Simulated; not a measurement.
# Structure: 1T-PdTe₂, 1 layers

1T-PdTe₂, 1 layers; a = 4.030 Å in the plane. The picture shows the structure after relaxing the atoms with LDA.

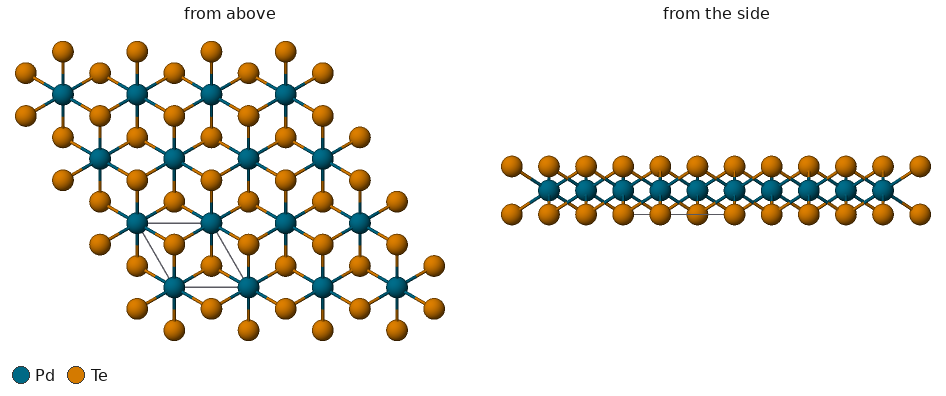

From bottom to top the planes hold Te, Pd, Te, and the layer measures 2.61 Å from the lowest to the highest nuclei. Each Pd has six Te neighbours, 2.67 Å away, at the corners of a distorted octahedron. Seen from above, the upper and lower neighbours of Pd show at different places, turned by about 60°, which tells the octahedron from a prism.

The run (relaxation of atoms, LDA, Te2Pd, 3 atoms, k-mesh 12×12×1, cutoff 420 eV) took 41 s on 2 threads of Arm Neoverse N1, shared host.
